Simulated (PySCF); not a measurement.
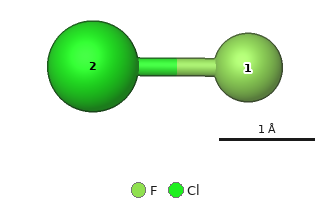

Figure 1. The input geometry (ball-and-stick view, seen on its broad side; atoms are numbered from 1 in the order of the input). Bond lengths as drawn: Cl–F 1.64 Å.

NMR shielding calculation, with input and output: ClF

- system: ClF (chlorine monofluoride), SMILES FCl
- method: GIAO WP04/pcSseg-2 NMR shielding, non-relativistic, gas phase (PySCF 2.14.0)

The geometry comes from this level: PBE0-D3(BJ)/def2-SVP. Figures and captions count atoms from 1; the log counts them from 0 in places.

**Input file**
```
{"job": {"kind": "nmr", "xc": "WP04", "basis": "pcSseg-2", "pop": false}, "charge": 0, "multiplicity": 1}
F     -0.746622    -0.318726     0.105547
Cl     0.764177     0.289899    -0.117672
```

The first line tells a small driver script what to run in PySCF; the rest is the geometry in Å.

Hardware: 1 CPU thread, shared host.

Launched with:
```bash
OMP_NUM_THREADS=1 python <driver script> task.json out
```

**The program's output**
```
coarse grid: 2712 points
cycle   1  E = -565.7913466902  dE =  1.532e-01  |g| = 6.518e-01  |ddm| = 1.130e+00
cycle   2  E = -565.5593453778  dE =  2.320e-01  |g| = 1.323e+00  |ddm| = 7.539e-01
cycle   3  E = -565.8478538686  dE = -2.885e-01  |g| = 1.432e-01  |ddm| = 5.906e-01
cycle   4  E = -565.8515994044  dE = -3.746e-03  |g| = 2.454e-02  |ddm| = 1.062e-01
cycle   5  E = -565.8517019578  dE = -1.026e-04  |g| = 4.160e-03  |ddm| = 1.692e-02
cycle   6  E = -565.8517045733  dE = -2.615e-06  |g| = 1.335e-03  |ddm| = 2.845e-03
final grid: 23352 points
cycle   7  E = -565.8496227833  dE = -1.548e-05  |g| = 3.693e-03  |ddm| = 6.486e-03
cycle   8  E = -565.8496160102  dE =  6.773e-06  |g| = 7.216e-03  |ddm| = 4.499e-03
cycle   9  E = -565.8496246713  dE = -8.661e-06  |g| = 6.820e-04  |ddm| = 3.206e-03
cycle  10  E = -565.8496247378  dE = -6.655e-08  |g| = 1.709e-04  |ddm| = 3.572e-04
cycle  11  E = -565.8496247428  dE = -4.981e-09  |g| = 1.601e-05  |ddm| = 9.864e-05
cycle  12  E = -565.8496247428  dE = -4.400e-11  |g| = 2.001e-06  |ddm| = 8.784e-06
```

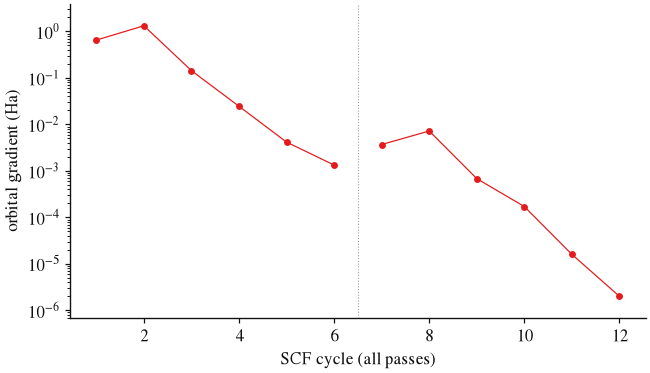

Figure 2. Convergence of the self-consistent field: orbital gradient against the SCF cycle. The dotted line marks the change from a coarse to the final integration grid. The first 6 cycles use a coarse grid, the final grid takes over at cycle 7, and the field converges after 12 cycles in all.

```
converged SCF energy = -565.8496247428

GIAO shielding tensors (ppm)
atom      isotropic    diamagn.    paramagn.     s11        s22        s33       span
  0 F      614.813     468.474     146.339    495.153    674.641    674.645    179.492
  1 Cl    -734.271    1145.065   -1879.336  -1679.990  -1679.984   1157.162   2837.152
```

**Key numbers**

| quantity | value |
| --- | --- |
| outcome | converged |
| total energy | −565.849625 hartree |
| HOMO | −10.71 eV |
| LUMO | −5.80 eV |
| dipole moment | 1.18 D |
| isotropic shielding, F | 614.8 ppm |
| isotropic shielding, Cl | −734.3 ppm |
| wall time | 1.7 s |
| peak memory | 0.3 GiB |

Hardware: one thread of Arm Neoverse N1. The machine was shared with other jobs.
